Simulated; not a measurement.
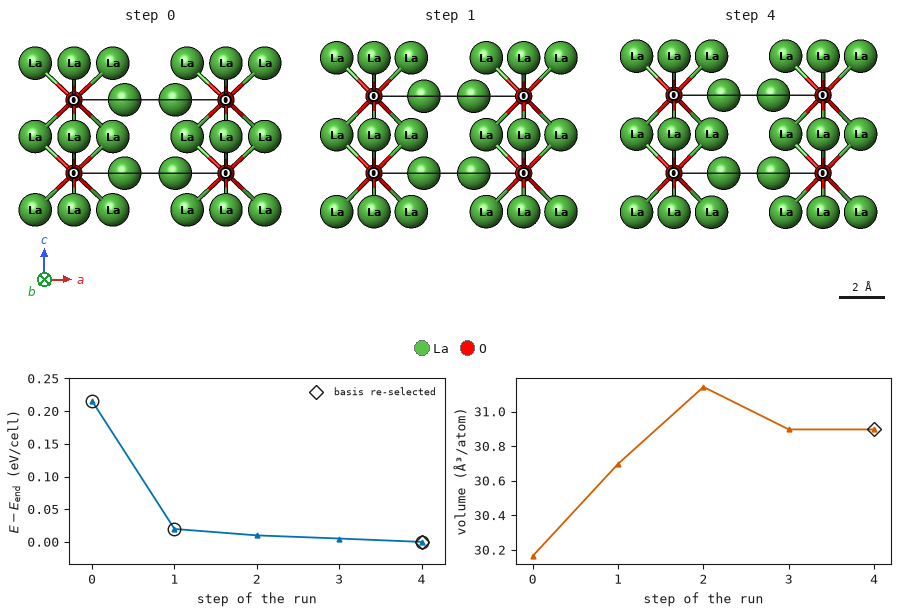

Frames of a relaxation of solid La₅O (a generated structure, set up in P-62m) (coarse preliminary run), marked on the history of the run. A ball-and-stick model of the cell of the calculation, seen along the b axis.

Computed with DFT PBE, scalar-relativistic, plane waves, PAW. Set-up: plane-wave cutoff 420 eV; k-point mesh 3 × 3 × 6; occupations gaussian; smearing width 0.1 eV; no spin polarisation; cell and atoms relaxed; force threshold 0.04 eV/Å; at most 70 steps.

> What happens along the run?

The energy falls by 0.216 eV per cell of the calculation in 3 accepted moves (4 points after the start). The largest force component goes from 0.17 to 0.0076 eV/Å. The pressure goes from 1.09 to −0.11 GPa. At 1 point the geometry stayed and the basis and grid were re-selected for the new cell (energy shift of 5.2 meV per cell of the calculation at most each time). The largest moves relative to the cell, 0.029 Å, are those of La atoms. O stays in place. The volume changes by +2.4 %, with a = b 7.937 → 7.788 Å (−1.9 %), c 3.317 → 3.529 Å (+6.4 %). Among the contacts that change: La–La 3.317 → 3.529 Å, La–La 3.509 → 3.393 Å, La–La 3.431 → 3.451 Å, La–O 2.618 → 2.637 Å. Among the angles between lasting bonds that change: La–O–La 78.6° → 84.0°, O–La–O 78.6° → 84.0°, La–O–La 84.2° → 80.1°. The space group stays P-62m (No. 189). Energy changes below include the shifts from bases selected anew. From step 0 to 1: La atoms move most (0.05 Å), volume +1.8 %, energy −0.196 eV per cell of the calculation. From step 1 to 4: La atoms move most (0.02 Å), volume +0.6 %, energy −19.8 meV per cell of the calculation.

Limits of the set-up: without a dispersion correction the spacing of layers or molecules that only dispersion holds together is unreliable.

Timing: the PBE cell relaxation behind this (6 atoms in its input) took 92 s (wall time) on one thread of Intel Xeon at 2.5 GHz (Skylake/Cascade Lake), with a peak memory of 0.44 GiB. Command: `dft run input.yaml --threads 1 --pin off --max-ram 2560MiB --backend cpu --events-out ev --progress --plain --runs-dir out`. The host was shared, and the program was a development build.
